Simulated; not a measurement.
# LiRe: a trial structure relaxed

Aim: relax LiRe from this start, hexagonal BN type (P6_3/mmc, No. 194), and see where it ends.

Program: an electronic-structure code. Level of theory: DFT PBE, scalar-relativistic, plane waves, PAW. These are calculated values, not measurements.

### 1 Starting point

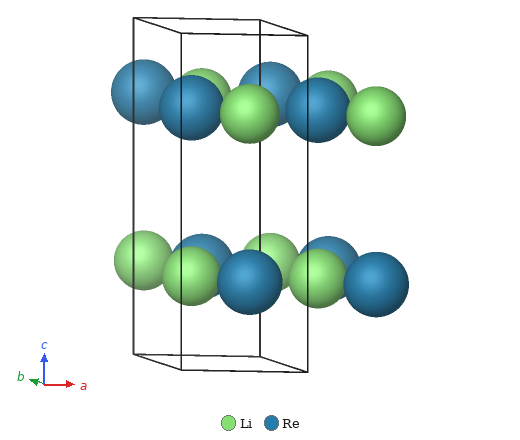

The starting structure, seen slightly off an axis (lithium green, rhenium blue). 2×2×1 cells are drawn.

Structure file:

```cif
data_structure
_symmetry_space_group_name_H-M 'P6_3/mmc'
_symmetry_Int_Tables_number 194
_cell_length_a 3.1323
_cell_length_b 3.1323
_cell_length_c 8.3326
_cell_angle_alpha 90.000
_cell_angle_beta 90.000
_cell_angle_gamma 120.000
_cell_volume 70.80
loop_
_atom_site_label
_atom_site_type_symbol
_atom_site_symmetry_multiplicity
_atom_site_Wyckoff_symbol
_atom_site_fract_x
_atom_site_fract_y
_atom_site_fract_z
_atom_site_occupancy
Li1 Li 2 c 0.33333 0.66667 0.25000 1
Re1 Re 2 d 0.33333 0.66667 0.75000 1
```

### 2 A first look at the start

input.yaml reads:

```yaml
crystal:
  lattice:
    - [3.132296544, 0.0, 0.0]
    - [-1.5661482721, 2.7126483793, 0.0]
    - [0.0, 0.0, 8.3326369265]
  atoms:
    - { symbol: Li, position: [0.3333333333, 0.6666666667, 0.25] }
    - { symbol: Li, position: [0.6666666667, 0.3333333333, 0.75] }
    - { symbol: Re, position: [0.3333333333, 0.6666666667, 0.75] }
    - { symbol: Re, position: [0.6666666667, 0.3333333333, 0.25] }
basis:
  ecutwfc: 420
kpoints:
  mp_grid: { grid: [6, 6, 2] }
hamiltonian:
  xc: pbe
scf:
  occupations: { method: gaussian, width: 0.1 }
  lower_state_search: "off"
output:
  forces: true
  stress: true
  eigenvalues: true
```

On the command line:

```console
dft run input.yaml --threads 1 --pin off --max-ram 2560MiB --backend cpu --events-out ev --progress --plain --runs-dir out
```

Standard output, cut to the lines that bear on the results:

```text
[...]
SCF converged after 9 iterations
Free energy (F): -22123.586818 eV
[...]
E sigma→0 (E₀):  -22123.559040 eV
Entropy (-TS):   -0.055556 eV (-13.889 meV/atom)
Fermi energy:    9.220496 eV
[...]
--- Forces (eV/Å), atoms counted from 1 ---
  atom   1  Li     0.00000000     0.00000000     0.00000000
  atom   2  Li    -0.00000000    -0.00000000    -0.00000000
  atom   3  Re    -0.00000000    -0.00000000    -0.00000000
  atom   4  Re     0.00000000     0.00000000     0.00000000
[...]
--- Stress (GPa, compression-positive) ---
       51.307666      -0.000000      -0.000000
       -0.000000      51.307666       0.000000
       -0.000000       0.000000      -8.400671
  P = ⅓ Tr σ = 31.4049 GPa (314.049 kbar)
--- Band table (eV; the first three rows and the last of 14) ---
  k-point 0: bands = ["-70.4565", "-70.4565", "-38.6965", "-38.6965", "-32.5210", "-32.5210", "-32.5210", "-32.5210", "-32.2474", "-32.2447", "4.3137", "5.2791", "6.0834", "6.0834", "6.0903", "6.0903", "7.7311", "7.8610", "9.2036", "9.9116", "9.9116", "9.9743", "9.9743", "11.6007", [...]
[...]
```

Run time: 2 s. Hardware: 1 thread of Arm Neoverse V1, shared host; peak memory 0.32 GiB.

Read-out: pressure 31.4 GPa, largest force 0.00 eV/Å, gap on this mesh none (metal). Stress or forces are large, so a loose relaxation on a coarse mesh comes first.

[end of part 1 of 3]
